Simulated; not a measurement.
# Run report: C$_{3}$H$_{7}$AlFN, geometry relaxation

The run: geometry relaxation of C$_{3}$H$_{7}$AlFN, SMILES [NH2][Al]1[CH2]C[CH]1F. Method and program: RKS BHLYP-D4/STO-3G.

It belongs to a series of runs on one base structure; here: start relaxed.

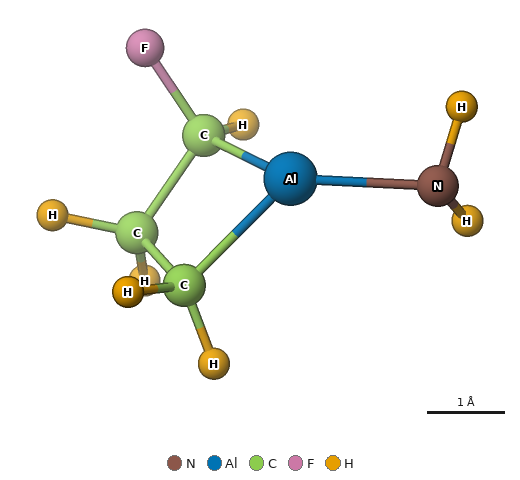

**Figure 1.** The input geometry (ball-and-stick view, seen at a tilt). Sticks mark near contacts. Bond lengths as drawn: Al–C 1.97 to 1.98 Å, Al–N 1.94 Å, C–C 1.43 to 1.54 Å, C–F 1.40 Å, C–H 1.11 to 1.19 Å and H–N 1.00 to 1.08 Å.

### The input
```yaml
crystal:
  periodic: [false, false, false]
  atoms:
    - { symbol: "N", position_ang: [1.4465, -1.2137, -2.1047] }
    - { symbol: Al, position_ang: [0.8388, -0.0062, -0.7101] }
    - { symbol: C, position_ang: [0.5342, -0.241, 1.2309] }
    - { symbol: C, position_ang: [-0.7218, 0.4505, 1.2318] }
    - { symbol: C, position_ang: [-0.8881, 0.8338, -0.2502] }
    - { symbol: F, position_ang: [-0.8388, 2.2304, -0.3893] }
    - { symbol: H, position_ang: [1.2851, -0.646, -3.0071] }
    - { symbol: H, position_ang: [0.7675, -1.9536, -2.13] }
    - { symbol: H, position_ang: [0.5077, -1.2937, 1.5845] }
    - { symbol: H, position_ang: [1.3132, 0.3241, 1.8686] }
    - { symbol: H, position_ang: [-1.6129, -0.2757, 1.5267] }
    - { symbol: H, position_ang: [-0.7934, 1.3317, 1.9269] }
    - { symbol: H, position_ang: [-1.8176, 0.4246, -0.7632] }
basis:
  gaussian: { orbitals: STO-3G }
hamiltonian:
  xc: bhlyp
  dispersion: d4
relax:
  f_tol: 0.02
  max_steps: 40
```

Launched with:
```bash
dft run input.yaml --threads 1 --pin off --max-ram 2048MiB --backend cpu --events-out ev --progress --plain --runs-dir out
```

### The program's output
```
Error: YAML parse error: error: line 20 column 7: hamiltonian.xc: unknown variant `bhlyp`, expected one of `lda`, `lda-pw`, `pw92`, `pbe`, `pbesol`, `rpbe`, `revpbe`, `blyp`, `pbe0`, `revpbe0`, `b3lyp`, `b3lyp5`, `hse06`, `wpbeh`, `hiss`, `lc_wpbe`, `cam_b3lyp`, `hf`, `r2scan`, `r2scanh`, `r2scan0`, `r2scan50`
  --> <input>:20:7
   |
18 |   gaussian: { orbitals: STO-3G }
19 | hamiltonian:
20 |   xc: bhlyp
   |       ^ hamiltonian.xc: unknown variant `bhlyp`, expected one of `lda`, `lda-pw`, `pw92`, `pbe`, `pbesol`, `rpbe`, `revpbe`, `blyp`, `pbe0`, `revpbe0`, `b3lyp`, `b3lyp5`, `hse06`, `wpbeh`, `hiss`, `lc_wpbe`, `cam_b3lyp`, `hf`, `r2scan`, `r2scanh`, `r2scan0`, `r2scan50`
21 |   dispersion: d4
22 | relax:
   |
```

### Outcome

```csv
quantity,value
outcome,refused by the program
hardware,"1 CPU thread, shared host"
```

The program refused the input: “YAML parse error: error: line 20 column 7: hamiltonian.xc: unknown variant `bhlyp`, expected one of `lda`, `lda-pw`, `pw92`, `pbe`, `pbesol`, `rpbe`, `revpbe`, `blyp`, `pbe0`, `revpbe0`, `b3lyp`, `b3lyp5`, `hse06`, `wpbeh`, `hiss`, `lc_wpbe`, `cam_b3lyp`, `hf`, `r2scan`, `r2scanh`, `r2scan0`, `r2scan50` --> …”

Time and hardware: the BHLYP-D4/STO-3G relaxation behind this (13 atoms in its input) lasted 0.01 s of wall time on one thread (processor not recorded). The program was a development build.
